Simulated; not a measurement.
# MgSe (001) on Ir(100): work function and capacitance, part 4 of 5

How does MgSe (001) on Ir(100) act as a gate dielectric or work-function layer?

Plane-wave DFT, PBE, built-in PAW.

So far, work function, upper face (eV): step 2 (the bare metal) 5.55; step 3 (10 atoms, units 1) 3.62; step 6 (12 atoms, units 2) 3.91.

## Step 9: Response with the atoms held, 12 atoms, units 2

This step: plane-wave DFT, PBE, built-in PAW; a film on a metal in a field, atoms held.

The two fields give this film's response with the atoms held: the electronic part.

Numbers from this step:

- equivalent conductor thickness p/(ε₀AE): 13.81 Å
- distance between the outer atoms: 11.26 Å
- vacuum-equivalent thickness: -0.9064 Å
- film thickness: 5.464 Å

Local field over the applied field, running mean. From the potentials at -0.1 and 0.1 V/Å; running mean over 1.912 and then 2.73 Å. Table of local field over applied field by z:

```csv
z (Å),local field over applied field
5,0.978
6,0.882
7,0.630
8,0.300
9,0.0699
10,-3.8e-4
11,1.1e-5
12,-5.3e-4
13,-8.0e-4
14,0.00417
15,0.0220
16,0.0470
17,0.0762
18,0.101
19,0.109
20,0.155
21,0.340
22,0.634
23,0.873
24,0.974
25,0.996
```

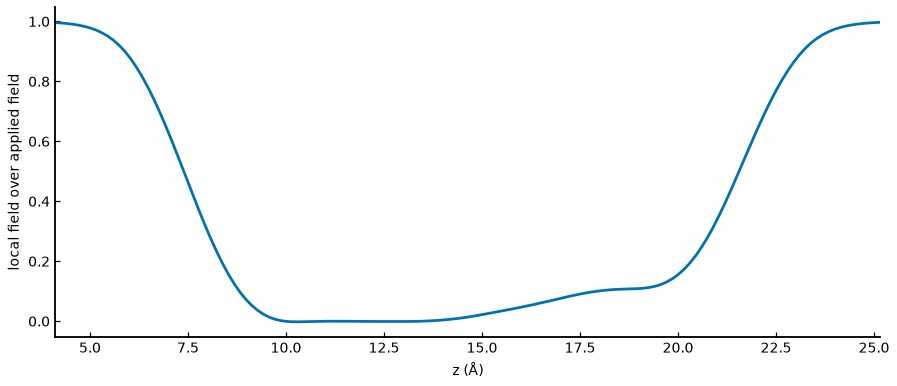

Local field over applied field, plotted against z.

The induced electron density oscillates, so the rows of the table below give means over windows of 1 Å about each position, cut where the curve ends. Its maxima inside the range that stand out by 2 % of the span (Å: e/Å³ per V/Å): 7.8: 0.00436, 9.0: 5.1e-4, 11.2: 1.5e-4, 13.5: 8.1e-5, 14.7: 1.7e-4, 17.2: 3.6e-4, 19.3: 9.7e-4. Its minima: 8.7: -9.7e-4, 9.3: -5.5e-4, 11.8: -1.2e-4, 14.3: -1.5e-4, 15.4: -6.5e-4, 18.1: -9.6e-4, 21.3: -0.00351.

Electrons, planar mean, per unit field. Induced electron density against z; means over each step:

```csv
z (Å),induced electron density (e/Å³ per V/Å)
5,6.3e-5
6,4.4e-4
7,0.00220
8,0.00308
9,-2.7e-4
10,-3.4e-5
11,8.5e-5
12,-5.7e-5
13,1.6e-5
14,-2.3e-5
15,-1.9e-4
16,-1.9e-4
17,1.2e-4
18,-6.6e-4
19,4.8e-4
20,1.1e-4
21,-0.00231
22,-0.00226
23,-5.1e-4
24,-7.8e-5
25,-1.3e-5
```

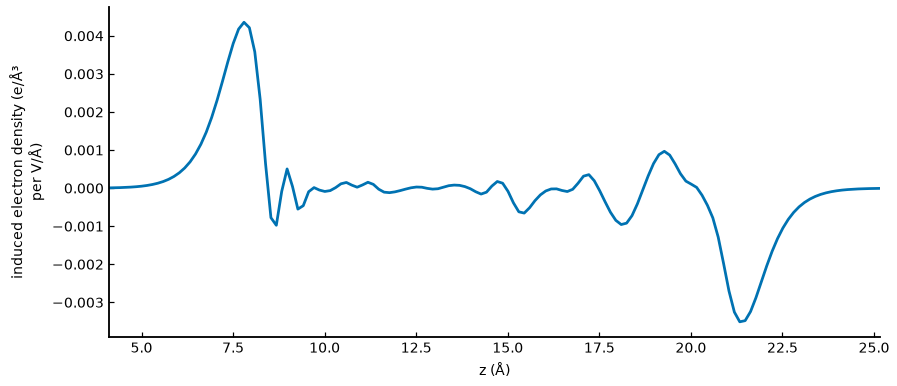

Induced electron density, plotted against z.

By hand: between -0.1 and 0.1 V/Å the dipole changes by 0.2276 e·Å, a slope of 1.138 e·Å²/V. A perfect conductor of thickness t has p = ε₀AEt, so t = 180.95 × 1.138 / 14.906 = 13.81 Å (e/ε₀ = 180.95 V·Å, A in Å²).

From the metal's top layer to the film's top atom it is 5.5 Å, gap included. Seen from far outside, the potential is that of a bare conductor whose surface lies 0.91 Å over the top atom: the vacuum-equivalent thickness, -0.91 Å.

## Step 10: Film on the metal, relaxed, 14 atoms, units 3

This step: plane-wave DFT, PBE, built-in PAW.

System of this step: 3 units of MgSe (001) on Ir(100). The cell holds 14 atoms: 8 Ir, 3 Mg and 3 Se. Cell: a = 3.861 Å, b = 3.861 Å, c = 32.156 Å, α = 90.0°, β = 90.0°, γ = 90.0°. Regions: metal, 8 atoms (8 Ir); film, 6 atoms (3 Mg and 3 Se). Vacuum lies along c.

The next thickness, treated alike, to see whether the work function has settled and what the added layers screen.

The input, input.yaml:

```yaml
crystal:
  lattice:
    - [3.86080303, 0.0, 0.0]
    - [0.0, 3.86080303, 0.0]
    - [0.0, 0.0, 32.1561574672]
  atoms:
    - { symbol: Ir, position: [0.0, 0.5, 0.2798841873] }
    - { symbol: Ir, position: [0.5, 0.0, 0.2798841873] }
    - { symbol: Ir, position: [0.0, 0.0, 0.3393352942] }
    - { symbol: Ir, position: [0.5, 0.5, 0.3393352942] }
    - { symbol: Ir, position: [0.0, 0.5, 0.3987864012] }
    - { symbol: Ir, position: [0.5, 0.0, 0.3987864012] }
    - { symbol: Ir, position: [0.0, 0.0, 0.4582375081] }
    - { symbol: Ir, position: [0.5, 0.5, 0.4582375081] }
    - { symbol: Mg, position: [0.0, 0.0, 0.5503194057] }
    - { symbol: Se, position: [0.5, 0.5, 0.5503194057] }
    - { symbol: Mg, position: [0.5, 0.5, 0.6352176092] }
    - { symbol: Se, position: [0.0, 0.0, 0.6352176092] }
    - { symbol: Mg, position: [0.0, 0.0, 0.7201158127] }
    - { symbol: Se, position: [0.5, 0.5, 0.7201158127] }
kpoints:
  mp_grid: { grid: [10, 10, 1] }
hamiltonian:
  xc: pbe
scf:
  occupations: { method: fermi_dirac, width: 0.1 }
  convergence: { dr2_threshold: 1.0e-09 }
efield:
  axis: 3
  dipole_correction: true
  ramp_position: 0.97
  ramp_width: 0.06
relax:
  f_tol: 0.01
  max_steps: 90
  constraints: [{ sites: [0, 1, 2, 3] }]
output:
  write_potential: true
  write_density: true
  volumetric_format: npy
```

On the command line:

```bash
$ dft run input.yaml --threads 4 --pin off --max-ram 12288MiB --backend cpu --events-out ev --progress --plain --runs-dir out
```

Numbers of over 12 decimals in the logs are rounded to 6 here.

What it wrote:

```text
[...]
Crystal: 14 atoms, lattice volume = 479.313 Å³
Basis set: ecut = 420 eV, 9411 PW (Γ), exchange–correlation on 54×54×432 points (8 copies of the dense FFT grid, shifted against one another)
Bands: 129, of which v1, the nominal top of the filled ones, is band 107 counted from 1 (106 counted from 0)
Symmetry: 8 space group operations
[...]
- { symbol: Ir, position: [0, 0.0, 0.456216] }
    - { symbol: Ir, position: [0.5, 0.5, 0.460848] }
    - { symbol: Mg, position: [0, 0.0, 0.539103] }
    - { symbol: Se, position: [0.5, 0.5, 0.540778] }
    - { symbol: Mg, position: [0.5, 0.5, 0.633381] }
    - { symbol: Se, position: [0, 0.0, 0.627107] }
    - { symbol: Mg, position: [0, 0.0, 0.709320] }
    - { symbol: Se, position: [0.5, 0.5, 0.718741] }
[key lines of the parts left out:]
SCF converged after 7 iterations
Free energy (F): -117663.821364 eV
Fermi energy:    6.003485 eV
Dipole field:    D = 0.057524 V/Å  (p = 0.152372 e·Å, saw-weighted, corrected)
Work function:   Φ+ = 3.7033 eV   Φ− = 5.5531 eV
```

It took 4.4 min on 4 threads of Arm Neoverse V1, shared host; peak memory 2 GiB; 17 min of CPU time.

Relaxation path:

| step | energy less that of the first step (eV) | largest force component (eV/Å) |
| --- | --- | --- |
| 1 | 0.0000 | 0.8982 |
| 2 | -0.3926 | 0.6593 |
| 3 | -0.4751 | 0.3208 |
| 4 | -0.4869 | 0.0597 |
| 5 | -0.4876 | 0.0156 |
| 6 | -0.4876 | 0.0014 |

The run keeps the 8 symmetry operations that it works with, so distortions that break them were not tested.

The atoms that moved most (Å):

```
atom     dx     dy      dz  length
 Mg9  0.000  0.000  -0.361   0.361
Mg13  0.000  0.000  -0.347   0.347
Se10  0.000  0.000  -0.307   0.307
Se12  0.000  0.000  -0.261   0.261
 Ir8  0.000  0.000   0.084   0.084
 Ir7  0.000  0.000  -0.065   0.065
Mg11  0.000  0.000  -0.059   0.059
 Ir5  0.000  0.000   0.058   0.058
```

The relaxed structure:

```cif
data_structure
_symmetry_space_group_name_H-M 'P 1'
_symmetry_Int_Tables_number 1
_cell_length_a 3.8608
_cell_length_b 3.8608
_cell_length_c 32.1562
_cell_angle_alpha 90.000
_cell_angle_beta 90.000
_cell_angle_gamma 90.000
_cell_volume 479.31
loop_
_atom_site_label
_atom_site_type_symbol
_atom_site_fract_x
_atom_site_fract_y
_atom_site_fract_z
_atom_site_occupancy
Ir1 Ir 0.00000 0.50000 0.27988 1
Ir2 Ir 0.50000 0.00000 0.27988 1
Ir3 Ir 0.00000 0.00000 0.33934 1
Ir4 Ir 0.50000 0.50000 0.33934 1
Ir5 Ir 0.00000 0.50000 0.40058 1
Ir6 Ir 0.50000 0.00000 0.40058 1
Ir7 Ir 0.00000 0.00000 0.45622 1
Ir8 Ir 0.50000 0.50000 0.46085 1
Mg9 Mg 0.00000 0.00000 0.53910 1
Se10 Se 0.50000 0.50000 0.54078 1
Mg11 Mg 0.50000 0.50000 0.63338 1
Se12 Se 0.00000 0.00000 0.62711 1
Mg13 Mg 0.00000 0.00000 0.70932 1
Se14 Se 0.50000 0.50000 0.71874 1
```

The relaxation took 6 steps and lowered the energy by 0.49 eV; the largest force on the free atoms ends at 0.0014 eV/Å.

The work function is now 3.70 eV, -1.85 eV from the bare metal.

## Step 11: Atoms held, 14 atoms, units 3, field 0.1 V/Å

The input, input.yaml:

```yaml
crystal:
  lattice:
    - [3.86080303, 0.0, 0.0]
    - [0.0, 3.86080303, 0.0]
    - [0.0, 0.0, 32.1561574672]
  atoms:
    - { symbol: Ir, position: [0.0, 0.5, 0.2798841873] }
    - { symbol: Ir, position: [0.5, 0.0, 0.2798841873] }
    - { symbol: Ir, position: [0.0, 0.0, 0.3393352942] }
    - { symbol: Ir, position: [0.5, 0.5, 0.3393352942] }
    - { symbol: Ir, position: [0.0, 0.5, 0.4005764548] }
    - { symbol: Ir, position: [0.5, 0.0, 0.4005764548] }
    - { symbol: Ir, position: [0.0, 0.0, 0.4562156048] }
    - { symbol: Ir, position: [0.5, 0.5, 0.4608481301] }
    - { symbol: Mg, position: [0.0, 0.0, 0.5391032561] }
    - { symbol: Se, position: [0.5, 0.5, 0.540777893] }
    - { symbol: Mg, position: [0.5, 0.5, 0.6333813717] }
    - { symbol: Se, position: [0.0, 0.0, 0.627107497] }
    - { symbol: Mg, position: [0.0, 0.0, 0.7093199076] }
    - { symbol: Se, position: [0.5, 0.5, 0.7187414201] }
kpoints:
  mp_grid: { grid: [10, 10, 1] }
hamiltonian:
  xc: pbe
scf:
  occupations: { method: fermi_dirac, width: 0.1 }
  convergence: { dr2_threshold: 1.0e-10 }
efield:
  axis: 3
  dipole_correction: true
  ramp_position: 0.9644
  ramp_width: 0.0633
  amplitude: 0.1
output:
  write_potential: true
  write_density: true
  volumetric_format: npy
```

What it wrote:

```text
[...]
Crystal: 14 atoms, lattice volume = 479.313 Å³
Basis set: ecut = 420 eV, 9411 PW (Γ)
Bands: 129, of which v1, the nominal top of the filled ones, is band 107 counted from 1 (106 counted from 0)
Symmetry: 8 space group operations
[...]
k-points: 21 of 100
[...]
k-point 0: bands = [... 103 lower, 6.0970, 6.0970, 6.4203, 6.6712, 6.7163, 6.8839, 6.9762, 7.0532, ... 18 higher]
  k-point 1: bands = [... 103 lower, 6.0181, 6.0299, 6.3475, 6.3877, 6.7008, 6.8476, 6.8752, 7.0333, ... 18 higher]
  k-point 2: bands = [... 103 lower, 5.7342, 5.7496, 5.8801, 6.1762, 6.3412, 6.4282, 6.5656, 6.9207, ... 18 higher]
  k-point 20: bands = [... 103 lower, 5.6862, 5.6862, 5.7035, 5.8947, 6.0834, 6.6261, 6.6261, 6.6334, ... 18 higher]
[key lines of the parts left out:]
SCF converged after 15 iterations
Free energy (F): -117663.843421 eV
Fermi energy:    5.962055 eV
Dipole field:    D = 0.108108 V/Å  (p = 0.286363 e·Å, saw-weighted, corrected)
```

Run time: 75 s. Hardware: 4 threads; peak memory 2.3 GiB.

The dipole is 0.286 e·Å.

## Step 12: Atoms held, 14 atoms, units 3, field -0.1 V/Å

Edit input.yaml of step 11 so:

```diff
@@ -32,3 +32,3 @@
   ramp_width: 0.0633
-  amplitude: 0.1
+  amplitude: -0.1
 output:
```

What it wrote:

```text
[...]
Crystal: 14 atoms, lattice volume = 479.313 Å³
Basis set: ecut = 420 eV, 9411 PW (Γ)
Bands: 129, of which v1, the nominal top of the filled ones, is band 107 counted from 1 (106 counted from 0)
Symmetry: 8 space group operations
[...]
k-points: 21 of 100
[...]
k-point 0: bands = [... 103 lower, 6.1616, 6.1616, 6.4879, 6.6746, 6.7826, 6.8449, 7.0421, 7.1192, ... 18 higher]
  k-point 1: bands = [... 103 lower, 6.0824, 6.0981, 6.4131, 6.4563, 6.7726, 6.9134, 6.9398, 7.0992, ... 18 higher]
  k-point 2: bands = [... 103 lower, 5.7994, 5.8140, 5.9450, 6.2432, 6.4055, 6.4946, 6.6313, 6.9866, ... 18 higher]
  k-point 20: bands = [... 103 lower, 5.7518, 5.7518, 5.7696, 5.9609, 6.1099, 6.5814, 6.6921, 6.6921, ... 18 higher]
[key lines of the parts left out:]
SCF converged after 15 iterations
Free energy (F): -117663.812954 eV
Fermi energy:    6.028205 eV
Dipole field:    D = 0.006833 V/Å  (p = 0.018099 e·Å, saw-weighted, corrected)
```

It took 77 s on 4 threads; peak memory 2.3 GiB.

The dipole is 0.0181 e·Å.

## Step 13: Response with the atoms held, 14 atoms, units 3

This step: plane-wave DFT, PBE, built-in PAW; a film on a metal in a field, atoms held.

Numbers from this step:

```yaml
equivalent_conductor_thickness_p_eps_0ae: 16.28 Å
distance_between_the_outer_atoms: 14.11 Å
vacuum_equivalent_thickness: -0.5276 Å
film_thickness: 8.293 Å
```

Local field over the applied field, running mean. From the potentials at -0.1 and 0.1 V/Å; running mean over 1.912 and then 2.73 Å. Table of local field over applied field by z:

```
z (Å)  local field over applied field
    5                           0.978
    6                           0.882
    7                           0.630
    8                           0.300
    9                          0.0703
   10                          3.2e-5
   11                          1.6e-4
   12                         -6.3e-4
   13                         -8.5e-4
   14                         0.00405
   15                          0.0193
   16                          0.0398
   17                          0.0676
   18                           0.102
   19                           0.122
   20                           0.126
   21                           0.120
   22                           0.115
   23                           0.180
   24                           0.393
   25                           0.689
   26                           0.903
   27                           0.982
```

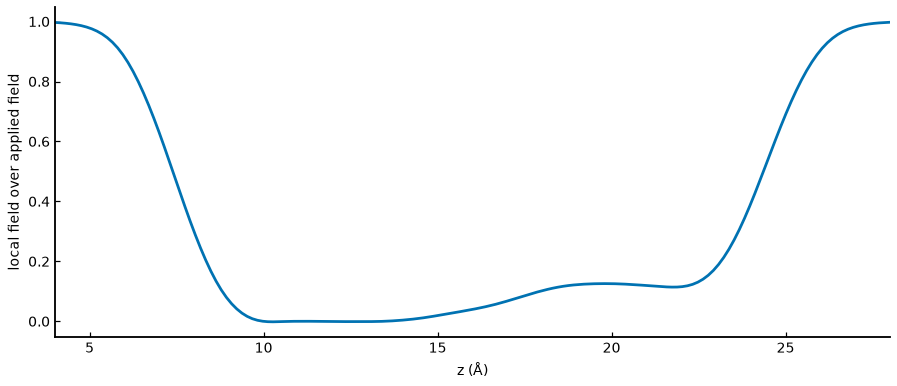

Local field over applied field against z.

The induced electron density oscillates, so the rows of the table below give means over windows of 2.5 Å about each position, cut where the curve ends. Its maxima inside the range that stand out by 2 % of the span (Å: e/Å³ per V/Å): 7.7: 0.00432, 8.9: 4.7e-4, 11.2: 1.6e-4, 13.5: 8.4e-5, 14.7: 2.0e-4, 17.1: 2.1e-4, 19.4: 7.7e-4, 22.2: 8.8e-4. Its minima: 8.6: -0.00109, 9.4: -5.5e-4, 11.8: -1.2e-4, 14.3: -1.7e-4, 15.3: -6.4e-4, 18.2: -0.00101, 21.0: -6.8e-4, 24.3: -0.00354.

Electrons, planar mean, per unit field. The induced electron density by z; means over each step:

```
z (Å)  induced electron density (e/Å³ per V/Å)
  5.0                                   1.4e-4
  7.5                                  0.00212
 10.0                                  -2.2e-5
 12.5                                  -3.1e-6
 15.0                                  -1.4e-4
 17.5                                  -3.0e-4
 20.0                                   6.1e-5
 22.5                                  -4.3e-6
 25.0                                 -0.00180
 27.5                                  -5.3e-5
```

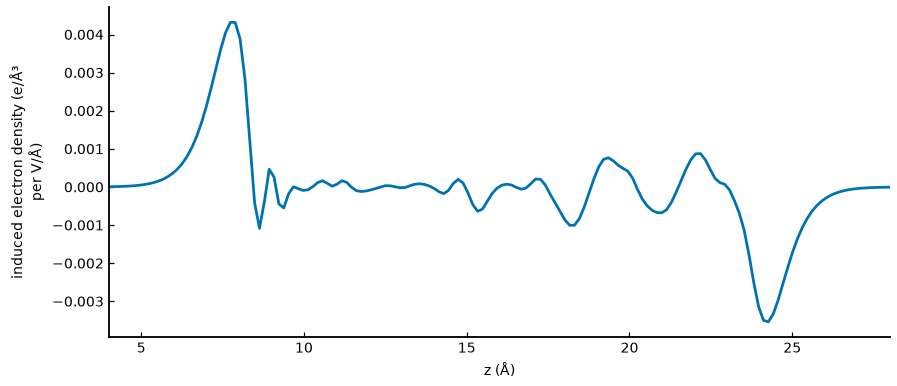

Induced electron density against z.

From the metal's top layer to the film's top atom it is 8.3 Å, gap included. Seen from far outside, the potential is that of a bare conductor whose surface lies 0.53 Å over the top atom: the vacuum-equivalent thickness, -0.53 Å.

## Step 14: Film on the metal, relaxed, 18 atoms, units 5

This step: plane-wave DFT, PBE, built-in PAW.

System of this step: 5 units of MgSe (001) on Ir(100). The cell holds 18 atoms: 8 Ir, 5 Mg and 5 Se. Cell: a = 3.861 Å, b = 3.861 Å, c = 37.616 Å, α = 90.0°, β = 90.0°, γ = 90.0°. Regions: metal, 8 atoms (8 Ir); film, 10 atoms (5 Mg and 5 Se). Vacuum lies along c.

The next thickness, treated alike, to see whether the work function has settled and what the added layers screen.

The input, input.yaml:

```yaml
crystal:
  lattice:
    - [3.86080303, 0.0, 0.0]
    - [0.0, 3.86080303, 0.0]
    - [0.0, 0.0, 37.6161574672]
  atoms:
    - { symbol: Ir, position: [0.0, 0.5, 0.2392588878] }
    - { symbol: Ir, position: [0.5, 0.0, 0.2392588878] }
    - { symbol: Ir, position: [0.0, 0.0, 0.2900806433] }
    - { symbol: Ir, position: [0.5, 0.5, 0.2900806433] }
    - { symbol: Ir, position: [0.0, 0.5, 0.3409023987] }
    - { symbol: Ir, position: [0.5, 0.0, 0.3409023987] }
    - { symbol: Ir, position: [0.0, 0.0, 0.3917241542] }
    - { symbol: Ir, position: [0.5, 0.5, 0.3917241542] }
    - { symbol: Mg, position: [0.0, 0.0, 0.4704403283] }
    - { symbol: Se, position: [0.5, 0.5, 0.4704403283] }
    - { symbol: Mg, position: [0.5, 0.5, 0.5430155242] }
    - { symbol: Se, position: [0.0, 0.0, 0.5430155242] }
    - { symbol: Mg, position: [0.0, 0.0, 0.6155907202] }
    - { symbol: Se, position: [0.5, 0.5, 0.6155907202] }
    - { symbol: Mg, position: [0.5, 0.5, 0.6881659162] }
    - { symbol: Se, position: [0.0, 0.0, 0.6881659162] }
    - { symbol: Mg, position: [0.0, 0.0, 0.7607411122] }
    - { symbol: Se, position: [0.5, 0.5, 0.7607411122] }
kpoints:
  mp_grid: { grid: [10, 10, 1] }
hamiltonian:
  xc: pbe
scf:
  occupations: { method: fermi_dirac, width: 0.1 }
  convergence: { dr2_threshold: 1.0e-09 }
efield:
  axis: 3
  dipole_correction: true
  ramp_position: 0.97
  ramp_width: 0.06
relax:
  f_tol: 0.01
  max_steps: 90
  constraints: [{ sites: [0, 1, 2, 3] }]
output:
  write_potential: true
  write_density: true
  volumetric_format: npy
```

What it wrote:

```text
[...]
Crystal: 18 atoms, lattice volume = 560.699 Å³
Basis set: ecut = 420 eV, 11037 PW (Γ), exchange–correlation on 54×54×512 points (8 copies of the dense FFT grid, shifted against one another)
Bands: 160, of which v1, the nominal top of the filled ones, is band 133 counted from 1 (132 counted from 0)
Symmetry: 8 space group operations
[...]
- { symbol: Mg, position: [0.5, 0.5, 0.538356] }
    - { symbol: Se, position: [0, 0.0, 0.536464] }
    - { symbol: Mg, position: [0, 0.0, 0.609356] }
    - { symbol: Se, position: [0.5, 0.5, 0.611363] }
    - { symbol: Mg, position: [0.5, 0.5, 0.687214] }
    - { symbol: Se, position: [0, 0.0, 0.683206] }
    - { symbol: Mg, position: [0, 0.0, 0.753368] }
    - { symbol: Se, position: [0.5, 0.5, 0.760848] }
[key lines of the parts left out:]
SCF converged after 9 iterations
Free energy (F): -132454.529608 eV
Fermi energy:    6.441041 eV
Dipole field:    D = 0.047896 V/Å  (p = 0.148411 e·Å, saw-weighted, corrected)
Work function:   Φ+ = 3.7515 eV   Φ− = 5.5531 eV
```

It took 8 min on 4 threads; peak memory 2.7 GiB; 31 min of CPU time.

Relaxation path:

| step | energy less that of the first step (eV) | largest force component (eV/Å) |
| --- | --- | --- |
| 1 | 0.0000 | 0.8972 |
| 2 | -0.3882 | 0.6487 |
| 3 | -0.4596 | 0.3418 |
| 4 | -0.4775 | 0.0526 |
| 5 | -0.4790 | 0.0209 |
| 6 | -0.4791 | 0.0053 |

Forces are held to the 8 operations that the run works with; a distortion that breaks them can't arise in this run.

The atoms that moved most (Å):

```csv
atom,dx,dy,dz,length
Mg9,0.000,0.000,-0.338,0.338
Se10,0.000,0.000,-0.319,0.319
Mg17,0.000,0.000,-0.277,0.277
Se12,0.000,0.000,-0.246,0.246
Mg13,0.000,0.000,-0.235,0.235
Se16,0.000,0.000,-0.187,0.187
Mg11,0.000,0.000,-0.175,0.175
Se14,0.000,0.000,-0.159,0.159
```

Running mean over 1.912 and then 2.73 Å of the planar mean; the ramp of the sawtooth is left out. The electron's electrostatic potential energy less the Fermi level by z:

```csv
z (Å),electron's electrostatic potential energy less the Fermi level (eV)
4,5.55
6,5.26
8,-3.59
10,-12.8
12,-13.1
14,-12.9
16,-6.40
18,-3.67
20,-4.09
22,-4.23
24,-3.92
26,-4.36
28,-4.32
30,0.259
32,3.69
34,3.75
```

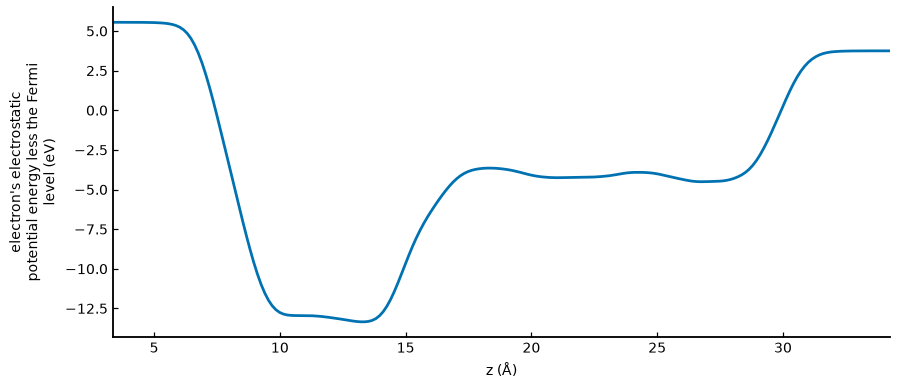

Electron's electrostatic potential energy less the Fermi level, plotted against z.

The relaxation took 6 steps and lowered the energy by 0.48 eV; the largest force on the free atoms ends at 0.0053 eV/Å.

By hand: a sheet of dipoles makes a step −p/(ε₀A) in the electron's potential. With e/ε₀ = 180.95 V·Å, p = 0.1484 e·Å and A = 14.91 Å², that is −180.95 × (0.1484) / 14.91 = -1.802 eV, and the two vacuum levels of the run differ by -1.802 eV.

The work function is now 3.75 eV, -1.80 eV from the bare metal.

(Part 4 of 5 ends here.)

[Logs are printed without paths, hosts, clocks, repeated set-up lines and the standing remarks that a program may print on its own settings, such as how far it seeks lower states.]

[Hosts, paths, dates, database ids (printed as entryN), source tags and the programs' standing remarks are cut or masked in the printed files.]

[Maps of the electrostatic potential energy from the program leave out the sawtooth potential of an applied field or a dipole correction, so their vacuum need not be flat; planar profiles and work functions include it.]
